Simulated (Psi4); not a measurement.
# BHClO (SMILES O[B]Cl) at UHF/cc-pCVDZ (density fitting)

What is the energy change on altering one bond length of BHClO at UHF/cc-pCVDZ (density fitting)? 

Program for the calculation: Psi4 1.11.

2 further runs of the same task are left out: 2 set aside as unsound or not needed.

## (1) Starting point

BHClO: 4 atoms, total charge 0, spin state doublet. As SMILES, `O[B]Cl`. Geometry: relaxed at PBE0-D4/def2-TZVP.

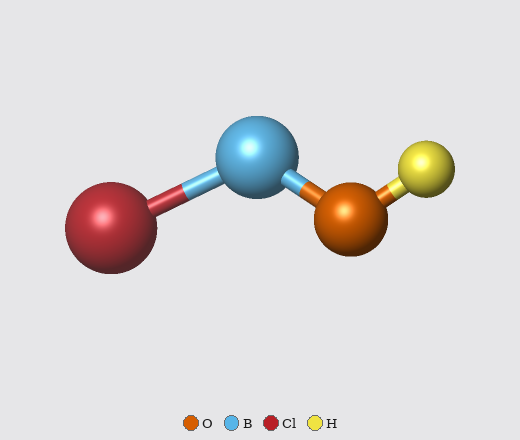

Viewed from a chosen angle; oxygen orange, boron blue, chlorine red, hydrogen yellow.

## (2) The energy at UHF/cc-pCVDZ (density fitting)

File job.dat:

```
memory 1.6 GB

molecule mol {
  0 2
  O      0.545600     0.191100    -0.589300
  B     -0.429900     0.065600     0.312600
  Cl    -0.557200    -1.323200     1.352900
  H      0.497000     1.006200    -1.096500
  symmetry c1
}

set basis cc-pCVDZ
set reference uhf
set scf_type disk_df

energy('hf')
```

Run with:

```console
$ psi4 -n 1 job.dat job.out
```

job.out:

```text
[...]
  Running in c1 symmetry.
[...]
  Nuclear repulsion =   76.699725451239573
[...]
  Multiplicity = 2
[...]
  Nalpha       = 16
  Nbeta        = 15
[...]
    Number of basis functions: 68
[...]
   @DF-UHF iter   1:  -559.60443562687135   -5.66231e-01   6.10774e-03 ADIIS/DIIS
[...]
   @DF-UHF iter  10:  -559.67611259306557   -3.81639e-08   7.71044e-07 DIIS
[...]
   @S^2 Observed:                7.541724996E-01
[...]
    Orbital Energies [Eh]
    ---------------------
    Alpha Occupied:
       1A   -104.832123     2A    -20.610412     3A    -10.559514
       4A     -8.028009     5A     -8.024081     6A     -8.023787
       7A     -7.709509     8A     -1.412066     9A     -1.116923
      10A     -0.792656    11A     -0.658228    12A     -0.609514
      13A     -0.577477    14A     -0.485319    15A     -0.471324
      16A     -0.354138
    Alpha Virtual:
      17A      0.120515    18A      0.174799    19A      0.264872
      20A      0.308629    21A      0.398990    22A      0.437805
      23A      0.445501    24A      0.617402    25A      0.677455
[...]
  @DF-UHF Final Energy:  -559.67611259306557
   => Energetics <=
    Nuclear Repulsion Energy =             76.6997254512395727
    One-Electron Energy =                -924.7248914598469582
    Two-Electron Energy =                 288.3490534155417890
    Total Energy =                       -559.6761125930655680
  UHF NO Occupations:
  HONO-2 :   14  A 1.9992122
  HONO-1 :   15  A 1.9989634
[...]
 Multipole Moments:
 ------------------------------------------------------------------------------------
     Multipole            Electronic (a.u.)      Nuclear  (a.u.)        Total (a.u.)
 ------------------------------------------------------------------------------------
 L = 1.  Multiply by 2.5417464519 to convert [e a0] to [Debye]
 Dipole X            :         -1.1231874            1.1680124            0.0448250
 Dipole Y            :         -0.6983747            1.4825614            0.7841868
 Dipole Z            :          1.4107784           -1.9754999           -0.5647215
 Magnitude           :                                                    0.9674030
[...]
```

It took 1.6 s on 1 thread of INTEL XEON PLATINUM 8581C at 2.10GHz (Emerald Rapids), shared host; peak memory 0.27 GiB.

## (3) The distorted shape, same level

File run_ase.py:

```python
import numpy as np
from ase.calculators.psi4 import Psi4
from ase import Atoms

mol = Atoms(['O', 'B', 'Cl', 'H'], positions=[
    [0.571063, 0.468892, -0.797384],
    [-0.404437, 0.343392, 0.104516],
    [-0.557200, -1.323200, 1.352900],
    [0.522463, 1.283992, -1.304584],
])
calc = Psi4(atoms=mol, method='hf', basis='cc-pCVDZ', memory='1600MB', num_threads=1, charge=0, multiplicity=2, label='bclho', reference='uhf')
calc.psi4.set_options({'scf_type': 'disk_df'})
mol.calc = calc

print(f'energy: {mol.get_potential_energy():.6f} eV')
```

Run with:

```console
$ python run_ase.py
```

bclho.dat:

```text
[...]
  Running in c1 symmetry.
[...]
  Nuclear repulsion =   69.346456155406727
[...]
  Multiplicity = 2
[...]
  Nalpha       = 16
  Nbeta        = 15
[...]
    Number of basis functions: 68
[...]
   @DF-UHF iter   1:  -559.56392693039777   -8.44565e-01   6.36969e-03 ADIIS/DIIS
[...]
   @DF-UHF iter  11:  -559.64987934952296   -7.56341e-08   6.83149e-07 DIIS
[...]
   @S^2 Observed:                7.607411663E-01
[...]
    Orbital Energies [Eh]
    ---------------------
    Alpha Occupied:
       1A   -104.811860     2A    -20.643913     3A    -10.534579
       4A     -8.004938     5A     -7.998827     6A     -7.998804
       7A     -7.759546     8A     -1.442492     9A     -1.055612
      10A     -0.819887    11A     -0.681792    12A     -0.598588
      13A     -0.565600    14A     -0.444878    15A     -0.439926
      16A     -0.385444
    Alpha Virtual:
      17A      0.091991    18A      0.152603    19A      0.182427
      20A      0.289151    21A      0.414897    22A      0.435053
      23A      0.440618    24A      0.647880    25A      0.698987
[...]
  @DF-UHF Final Energy:  -559.64987934952296
   => Energetics <=
    Nuclear Repulsion Energy =             69.3464561554067274
    One-Electron Energy =                -910.1934566875629571
    Two-Electron Energy =                 281.1971211826333956
    Total Energy =                       -559.6498793495228483
  UHF NO Occupations:
  HONO-2 :   14  A 1.9992056
  HONO-1 :   15  A 1.9957774
[...]
 Multipole Moments:
 ------------------------------------------------------------------------------------
     Multipole            Electronic (a.u.)      Nuclear  (a.u.)        Total (a.u.)
 ------------------------------------------------------------------------------------
 L = 1.  Multiply by 2.5417464519 to convert [e a0] to [Debye]
 Dipole X            :         -1.0304424            1.1782190            0.1477766
 Dipole Y            :         -0.2123628            1.5939112            1.3815484
 Dipole Z            :          1.0063334           -2.0589080           -1.0525746
 Magnitude           :                                                    1.7431085
[...]
```

Standard output:

```text
energy: -15228.848905 eV
```

Run time: 2 s. Hardware: 1 thread of INTEL XEON PLATINUM 8581C at 2.10GHz (Emerald Rapids), shared host; peak memory 0.31 GiB.

## (4) Results

At UHF/cc-pCVDZ (density fitting):

```
                                                          quantity          value
                                         first shape: total energy  -559.67611 Eh
                                        first shape: dipole moment         2.46 D
                   first shape: HOMO energy (highest over α and β)       -9.64 eV
                    first shape: LUMO energy (lowest over α and β)        2.63 eV
                                                 first shape: ⟨S²⟩          0.754
                                     distorted shape: total energy  -559.64988 Eh
                                    distorted shape: dipole moment         4.43 D
               distorted shape: HOMO energy (highest over α and β)      -10.49 eV
                distorted shape: LUMO energy (lowest over α and β)        1.44 eV
                                             distorted shape: ⟨S²⟩          0.761
energy change with the B2–Cl3 bond stretched from 1.740 to 2.088 Å       0.714 eV
```

In words: With the B2–Cl3 bond stretched from 1.740 to 2.088 Å the energy rises by 0.71 eV (68.9 kJ/mol). The first shape isn't relaxed at this level, so the change isn't measured from a minimum.
